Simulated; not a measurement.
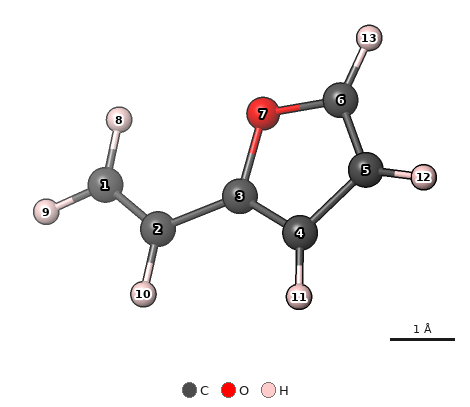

*The input geometry (ball-and-stick view, seen at a tilt; atoms are numbered from 1 in the order of the input).*

Geometry relaxation, with input and output: C₆H₆O (charge +1)

System: C₆H₆O, charge +1, multiplicity 2.
Method: HF/STO-3G, UHF.

The geometry was optimised with HF/STO-3G. Figures and captions count atoms from 1; the log counts them from 0 in places.

**The input**
```yaml
crystal:
  periodic: [false, false, false]
  atoms:
    - {symbol: C, position_ang: [1.607822, 0.721102, 1.773261]}
    - {symbol: C, position_ang: [1.286817, -0.244789, 0.942580]}
    - {symbol: C, position_ang: [0.140590, -0.198757, 0.004386]}
    - {symbol: C, position_ang: [-0.316212, -1.091419, -0.898152]}
    - {symbol: C, position_ang: [-1.468138, -0.494166, -1.521258]}
    - {symbol: C, position_ang: [-1.618707, 0.709586, -0.949466]}
    - {symbol: O, position_ang: [-0.648799, 0.934079, -0.002743]}
    - {symbol: H, position_ang: [1.039354, 1.639726, 1.827821]}
    - {symbol: H, position_ang: [2.455619, 0.639675, 2.439457]}
    - {symbol: H, position_ang: [1.866198, -1.159507, 0.899574]}
    - {symbol: H, position_ang: [0.100897, -2.061777, -1.110121]}
    - {symbol: H, position_ang: [-2.083302, -0.929107, -2.291489]}
    - {symbol: H, position_ang: [-2.341740, 1.500652, -1.099051]}
basis:
  gaussian: {orbitals: STO-3G}
total_charge: 1
magnetization: {spin_polarized: true, initial_magnetization: 1}
hamiltonian: {xc: hf}
relax: {}
```

Command:
```bash
dft run run.yaml --threads 1 --pin off --max-ram 3480MiB --events-out events.jsonl --progress --plain --runs-dir runs
```

**What the program printed**
```
The last accepted step is kept in runs//last_step.txt (removed where the run ends without a failure and the disk answers)
Functional definition: HF
  name "HF"
  exchange = exact_x
  correlation = 0
633 factors; integrals over basis functions are off by at most 1.4e-5 eV
mean field evaluation 1: about -8201.4047 eV, gradient 1.8e1 eV
mean field evaluation 2: about -8201.6029 eV, gradient 1.8e1 eV
mean field evaluation 4: about -8203.9490 eV, gradient 2.6e0 eV
mean field evaluation 8: about -8204.2761 eV, gradient 4.9e-1 eV
mean field evaluation 16: about -8204.2976 eV, gradient 1.4e-5 eV
mean field -8204.29757143 eV, -301.5023746775 hartree, gradient 1.4e-5 eV, S^2 1.065473; 0 other end points of the search recorded, 0 dependent functions left out
the calculation of the forces begins
reference -8204.29757143 eV, -301.5023746775 hartree; 25, 24 occupied and 16, 17 virtual orbitals, 633 factors
relax step   1: F+E_penalty+E_count = -8204.29757143 eV  Δ(F+E_penalty+E_count) = +0.000e0 eV  max|allowed force component| = 5.320e0 eV/Å  Δτ_max = 0.0000 Å  (55 SCF iters, accepted)
these checks for a lower state are left out or cut short: starts, cluster_reference, orbital_swaps, neighbouring_geometries, increment
633 factors; integrals over basis functions are off by at most 1.3e-5 eV
mean field -8204.90582095 eV, -301.5247274350 hartree, gradient 1.6e-5 eV, S^2 1.190333; 0 other end points of the search recorded, 0 dependent functions left out
the calculation of the forces begins
reference -8204.90582095 eV, -301.5247274350 hartree; 25, 24 occupied and 16, 17 virtual orbitals, 633 factors
relax step   2: F+E_penalty+E_count = -8204.90582095 eV  Δ(F+E_penalty+E_count) = -6.082e-1 eV  max|allowed force component| = 1.614e0 eV/Å  Δτ_max = 0.0549 Å  (48 SCF iters, accepted)
these checks for a lower state are left out or cut short: starts, cluster_reference, orbital_swaps, neighbouring_geometries, increment
633 factors; integrals over basis functions are off by at most 1.2e-5 eV
mean field evaluation 32: about -8204.9801 eV, gradient 1.7e-5 eV
mean field -8204.98007139 eV, -301.5274560882 hartree, gradient 1.7e-5 eV, S^2 1.245566; 0 other end points of the search recorded, 0 dependent functions left out
the calculation of the forces begins
reference -8204.98007139 eV, -301.5274560882 hartree; 25, 24 occupied and 16, 17 virtual orbitals, 633 factors
relax step   3: F+E_penalty+E_count = -8204.98007139 eV  Δ(F+E_penalty+E_count) = -7.425e-2 eV  max|allowed force component| = 2.977e-1 eV/Å  Δτ_max = 0.0158 Å  (50 SCF iters, accepted)
these checks for a lower state are left out or cut short: starts, cluster_reference, orbital_swaps, neighbouring_geometries, increment
633 factors; integrals over basis functions are off by at most 1.2e-5 eV
mean field -8204.98436025 eV, -301.5276137010 hartree, gradient 1.8e-5 eV, S^2 1.256622; 0 other end points of the search recorded, 0 dependent functions left out
the calculation of the forces begins
reference -8204.98436025 eV, -301.5276137010 hartree; 25, 24 occupied and 16, 17 virtual orbitals, 633 factors
relax step   4: F+E_penalty+E_count = -8204.98436025 eV  Δ(F+E_penalty+E_count) = -4.289e-3 eV  max|allowed force component| = 4.682e-2 eV/Å  Δτ_max = 0.0073 Å  (41 SCF iters, accepted)
these checks for a lower state are left out or cut short: starts, cluster_reference, orbital_swaps, neighbouring_geometries, increment
633 factors; integrals over basis functions are off by at most 1.2e-5 eV
mean field -8204.98458991 eV, -301.5276221410 hartree, gradient 1.8e-5 eV, S^2 1.257034; 0 other end points of the search recorded, 0 dependent functions left out
the calculation of the forces begins
reference -8204.98458991 eV, -301.5276221410 hartree; 25, 24 occupied and 16, 17 virtual orbitals, 633 factors
relax step   5: F+E_penalty+E_count = -8204.98458991 eV  Δ(F+E_penalty+E_count) = -2.297e-4 eV  max|allowed force component| = 3.920e-2 eV/Å  Δτ_max = 0.0057 Å  (43 SCF iters, accepted)
these checks for a lower state are left out or cut short: starts, cluster_reference, orbital_swaps, neighbouring_geometries, increment
633 factors; integrals over basis functions are off by at most 1.2e-5 eV
mean field -8204.98463676 eV, -301.5276238625 hartree, gradient 1.8e-5 eV, S^2 1.256393; 0 other end points of the search recorded, 0 dependent functions left out
the calculation of the forces begins
reference -8204.98463676 eV, -301.5276238625 hartree; 25, 24 occupied and 16, 17 virtual orbitals, 633 factors
relax step   6: F+E_penalty+E_count = -8204.98463676 eV  Δ(F+E_penalty+E_count) = -4.685e-5 eV  max|allowed force component| = 2.114e-2 eV/Å  Δτ_max = 0.0048 Å  (44 SCF iters, accepted)
these checks for a lower state are left out or cut short: starts, cluster_reference, orbital_swaps, neighbouring_geometries, increment
633 factors; integrals over basis functions are off by at most 1.2e-5 eV
mean field -8204.98470084 eV, -301.5276262175 hartree, gradient 1.8e-5 eV, S^2 1.255978; 0 other end points of the search recorded, 0 dependent functions left out
the calculation of the forces begins
reference -8204.98470084 eV, -301.5276262175 hartree; 25, 24 occupied and 16, 17 virtual orbitals, 633 factors
relax step   7: F+E_penalty+E_count = -8204.98470084 eV  Δ(F+E_penalty+E_count) = -6.408e-5 eV  max|allowed force component| = 2.708e-3 eV/Å  Δτ_max = 0.0019 Å  (45 SCF iters, accepted)
633 factors; integrals over basis functions are off by at most 1.2e-5 eV
mean field evaluation 64: about -8204.9844 eV, gradient 1.8e-1 eV
mean field evaluation 96: about -8204.2333 eV, gradient 3.9e-1 eV
mean field evaluation 128: about -8204.5848 eV, gradient 1.6e0 eV
```

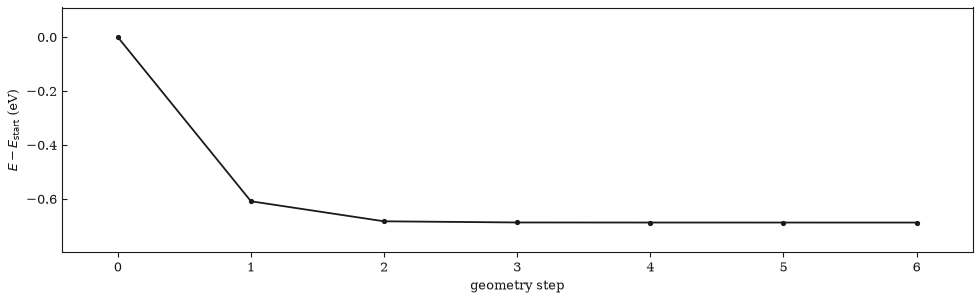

*Progress of the relaxation, step by step (the first geometry is step 0 here and step 1 in the log).*

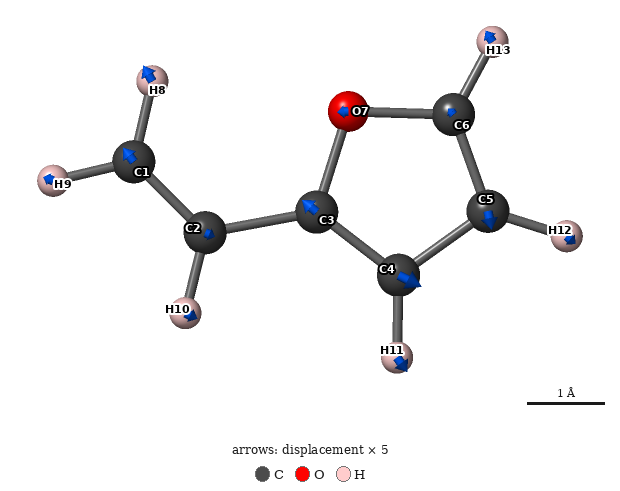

*The starting structure with the displacements as blue arrows, magnified 5 times (ball-and-stick view, seen on its broad side). The two geometries are laid on each other by the best rigid fit.*

The energy falls by 0.687 eV in 6 geometry steps. Largest force component: 5.3 eV/Å at the start, 0.0027 eV/Å at the end. The largest move after the best rigid fit is that of C4, 0.068 Å. Largest moves by element: C 0.068 Å, H 0.048 Å, O 0.029 Å. Distances before and after: C3–C4 1.349 → 1.466 Å, C1–C2 1.314 → 1.385 Å, C5–C6 1.341 → 1.410 Å, C2–C3 1.482 → 1.427 Å. Among the angles that change: C2–C3–O7 118.1° → 121.1°, C5–C4–H11 126.8° → 129.1°, C3–C4–H11 126.6° → 124.4°. (Atoms are counted from 1 in the order of the input.)

```
mean field -8204.98470084 eV, -301.5276262175 hartree, gradient 1.8e-5 eV, S^2 1.255978; 3 other end points of the search recorded, 0 dependent functions left out
the calculation of the forces begins
reference -8204.98470084 eV, -301.5276262175 hartree; 25, 24 occupied and 16, 17 virtual orbitals, 633 factors
Total energy: -8204.98470084 eV, -301.5276262175 hartree
Atom 0 at     1.613926     0.758400     1.799986 Å, force    -0.000681    -0.000196     0.000168 eV/Å
Atom 1 at     1.272290    -0.258013     0.922665 Å, force     0.000788    -0.000690    -0.000613 eV/Å
Atom 2 at     0.156472    -0.164322     0.037745 Å, force     0.001560    -0.001565    -0.000280 eV/Å
Atom 3 at    -0.348373    -1.127132    -0.945958 Å, force     0.000116     0.002708     0.002346 eV/Å
Atom 4 at    -1.456765    -0.539634    -1.538005 Å, force     0.000457    -0.001488    -0.000873 eV/Å
Atom 5 at    -1.614920     0.726050    -0.936753 Å, force    -0.000521     0.001025     0.000353 eV/Å
Atom 6 at    -0.626939     0.936103     0.016778 Å, force    -0.001061     0.000261    -0.000423 eV/Å
Atom 7 at     1.040916     1.680507     1.852754 Å, force     0.000574    -0.000235     0.000253 eV/Å
Atom 8 at     2.470813     0.652107     2.459730 Å, force     0.000167     0.000252    -0.000080 eV/Å
Atom 9 at     1.849140    -1.177342     0.874665 Å, force    -0.000285    -0.000053     0.000185 eV/Å
Atom 10 at     0.095845    -2.099881    -1.136484 Å, force    -0.000217     0.000087    -0.000134 eV/Å
Atom 11 at    -2.092226    -0.951109    -2.311648 Å, force    -0.000364     0.000659     0.000002 eV/Å
Atom 12 at    -2.339780     1.529564    -1.080678 Å, force    -0.000533    -0.000764    -0.000904 eV/Å
Dipole moment:    -0.023128    -0.158882    -0.111656 e Å
```

**Trajectory as extended XYZ (Å, eV, eV/Å), 7 frames, from step=1 to step=7**
```
13
Properties=species:S:1:pos:R:3:forces:R:3 step=1 energy=-8204.29757
C     1.6078    0.7211    1.7733    0.5162   2.9031   2.1183
C     1.2868   -0.2448    0.9426   -2.0283  -3.2533  -3.5949
C     0.1406   -0.1988    0.0044    2.8733   4.9998   5.3205
C    -0.3162   -1.0914   -0.8982   -3.5110  -2.8318  -4.5988
C    -1.4681   -0.4942   -1.5213    1.6034  -3.5613  -0.7168
C    -1.6187    0.7096   -0.9495   -0.6296   2.2514   0.7763
O    -0.6488    0.9341   -0.0027    1.2458  -0.2694   0.8924
H     1.0394    1.6397    1.8278   -0.1374   0.2682   0.0400
H     2.4556    0.6397    2.4395    0.2341  -0.0988   0.1402
H     1.8662   -1.1595    0.8996    0.0205  -0.1357  -0.0619
H     0.1009   -2.0618   -1.1101    0.2085  -0.4378  -0.0785
H    -2.0833   -0.9291   -2.2915   -0.0911  -0.1428  -0.1596
H    -2.3417    1.5007   -1.0991   -0.3044   0.3084  -0.0772
13
Properties=species:S:1:pos:R:3:forces:R:3 step=2 energy=-8204.90582
C     1.6072    0.7485    1.7885    0.2452   0.8796   0.7185
C     1.2794   -0.2567    0.9294   -0.7097  -0.9384  -1.1425
C     0.1540   -0.1770    0.0283    0.8742   1.5150   1.6143
C    -0.3370   -1.1160   -0.9299   -1.1639  -0.6324  -1.3465
C    -1.4624   -0.5217   -1.5323    0.8467  -1.1319   0.0558
C    -1.6071    0.7188   -0.9344   -0.4730   1.0842   0.2310
O    -0.6257    0.9459    0.0235    0.3062  -0.8182  -0.2169
H     1.0362    1.6722    1.8439   -0.0444  -0.0290  -0.0545
H     2.4603    0.6608    2.4560    0.0283  -0.0749  -0.0206
H     1.8526   -1.1776    0.8775    0.0547   0.0118   0.0533
H     0.0798   -2.0959   -1.1476    0.1244   0.0326   0.1236
H    -2.0829   -0.9544   -2.3057   -0.0711   0.0837  -0.0113
H    -2.3342    1.5185   -1.0824   -0.0175   0.0179  -0.0044
13
Properties=species:S:1:pos:R:3:forces:R:3 step=3 energy=-8204.98007
C     1.6097    0.7571    1.7960    0.1042   0.0873   0.1324
C     1.2756   -0.2627    0.9228   -0.0458  -0.0406  -0.0604
C     0.1604   -0.1684    0.0387   -0.0671   0.2975   0.1177
C    -0.3458   -1.1226   -0.9412   -0.2217  -0.1902  -0.2977
C    -1.4577   -0.5326   -1.5348    0.2091  -0.2696   0.0197
C    -1.6128    0.7273   -0.9342    0.0079   0.1842   0.1135
O    -0.6225    0.9378    0.0216   -0.0025  -0.1611  -0.0960
H     1.0352    1.6790    1.8470   -0.0158  -0.0346  -0.0317
H     2.4656    0.6608    2.4597   -0.0155  -0.0256  -0.0253
H     1.8516   -1.1827    0.8739    0.0204   0.0174   0.0266
H     0.0846   -2.0998   -1.1460    0.0442   0.0556   0.0694
H    -2.0842   -0.9573   -2.3087   -0.0423   0.0729   0.0068
H    -2.3392    1.5294   -1.0802    0.0250   0.0069   0.0250
13
Properties=species:S:1:pos:R:3:forces:R:3 step=4 energy=-8204.98436
C     1.6134    0.7592    1.7988   -0.0033  -0.0260   0.0006
C     1.2735   -0.2596    0.9224    0.0092   0.0388   0.0259
C     0.1575   -0.1653    0.0380    0.0107  -0.0191  -0.0057
C    -0.3485   -1.1270   -0.9459   -0.0321   0.0132  -0.0175
C    -1.4571   -0.5378   -1.5371    0.0400  -0.0468   0.0062
C    -1.6138    0.7272   -0.9352   -0.0125   0.0108  -0.0043
O    -0.6249    0.9361    0.0182   -0.0112  -0.0161  -0.0178
H     1.0377    1.6798    1.8502    0.0032  -0.0012  -0.0039
H     2.4687    0.6558    2.4612   -0.0023  -0.0040  -0.0114
H     1.8510   -1.1786    0.8752   -0.0013   0.0011  -0.0002
H     0.0904   -2.1012   -1.1417    0.0227   0.0105   0.0252
H    -2.0892   -0.9544   -2.3107   -0.0241   0.0360   0.0004
H    -2.3383    1.5311   -1.0786    0.0010   0.0029   0.0026
13
Properties=species:S:1:pos:R:3:forces:R:3 step=5 energy=-8204.98459
C     1.6122    0.7575    1.8021    0.0170   0.0073  -0.0392
C     1.2721   -0.2587    0.9235    0.0031   0.0062   0.0169
C     0.1568   -0.1648    0.0381   -0.0161  -0.0182  -0.0152
C    -0.3486   -1.1272   -0.9463    0.0051   0.0111   0.0058
C    -1.4568   -0.5391   -1.5383    0.0076  -0.0039   0.0046
C    -1.6149    0.7264   -0.9363    0.0056  -0.0122  -0.0019
O    -0.6268    0.9353    0.0174   -0.0034   0.0133   0.0030
H     1.0410    1.6810    1.8507   -0.0057  -0.0047   0.0126
H     2.4719    0.6542    2.4585   -0.0086  -0.0062   0.0104
H     1.8497   -1.1777    0.8756   -0.0024  -0.0012  -0.0006
H     0.0946   -2.1002   -1.1381    0.0041   0.0004   0.0037
H    -2.0912   -0.9515   -2.3123   -0.0061   0.0088   0.0005
H    -2.3395    1.5302   -1.0796   -0.0001  -0.0005  -0.0006
13
Properties=species:S:1:pos:R:3:forces:R:3 step=6 energy=-8204.98464
C     1.6153    0.7592    1.7989   -0.0211  -0.0074   0.0159
C     1.2728   -0.2573    0.9222    0.0032  -0.0091  -0.0053
C     0.1567   -0.1642    0.0375   -0.0115   0.0001  -0.0131
C    -0.3486   -1.1273   -0.9461    0.0127   0.0007   0.0126
C    -1.4570   -0.5401   -1.5382   -0.0085   0.0119   0.0004
C    -1.6152    0.7259   -0.9372    0.0097  -0.0106   0.0014
O    -0.6269    0.9359    0.0159    0.0009   0.0155   0.0097
H     1.0404    1.6799    1.8543    0.0086   0.0047  -0.0051
H     2.4705    0.6509    2.4605    0.0065   0.0060  -0.0042
H     1.8491   -1.1770    0.8749    0.0015   0.0007  -0.0031
H     0.0967   -2.0998   -1.1352   -0.0062  -0.0034  -0.0072
H    -2.0934   -0.9506   -2.3116    0.0051  -0.0069   0.0000
H    -2.3399    1.5297   -1.0810   -0.0009  -0.0022  -0.0019
13
Properties=species:S:1:pos:R:3:forces:R:3 step=7 energy=-8204.98470
C     1.6139    0.7584    1.8000   -0.0007  -0.0002   0.0002
C     1.2723   -0.2580    0.9227    0.0008  -0.0007  -0.0006
C     0.1565   -0.1643    0.0377    0.0016  -0.0016  -0.0003
C    -0.3484   -1.1271   -0.9460    0.0001   0.0027   0.0023
C    -1.4568   -0.5396   -1.5380    0.0005  -0.0015  -0.0009
C    -1.6149    0.7260   -0.9368   -0.0005   0.0010   0.0004
O    -0.6269    0.9361    0.0168   -0.0011   0.0003  -0.0004
H     1.0409    1.6805    1.8528    0.0006  -0.0002   0.0003
H     2.4708    0.6521    2.4597    0.0002   0.0003  -0.0001
H     1.8491   -1.1773    0.8747   -0.0003  -0.0001   0.0002
H     0.0958   -2.0999   -1.1365   -0.0002   0.0001  -0.0001
H    -2.0922   -0.9511   -2.3116   -0.0004   0.0007   0.0000
H    -2.3398    1.5296   -1.0807   -0.0005  -0.0008  -0.0009
```

**Key numbers**

```json
{"quantity": "outcome", "value": "converged"}
{"quantity": "total energy", "value": "−301.527626 hartree"}
{"quantity": "basis functions", "value": "41"}
{"quantity": "largest force", "value": "0.004 eV/Å"}
{"quantity": "⟨S²⟩", "value": "1.256"}
{"quantity": "SCF solution under orbital rotations", "value": "stable"}
{"quantity": "hardware", "value": "1 thread of Intel Xeon (Granite Rapids), 176 GiB of memory available, shared host"}
{"quantity": "wall time", "value": "8.1 s"}
{"quantity": "peak memory", "value": "0.13 GiB"}
```

**Notes**

⟨S²⟩ is 1.26 against 0.75 for a pure state: the solution is spin-contaminated.
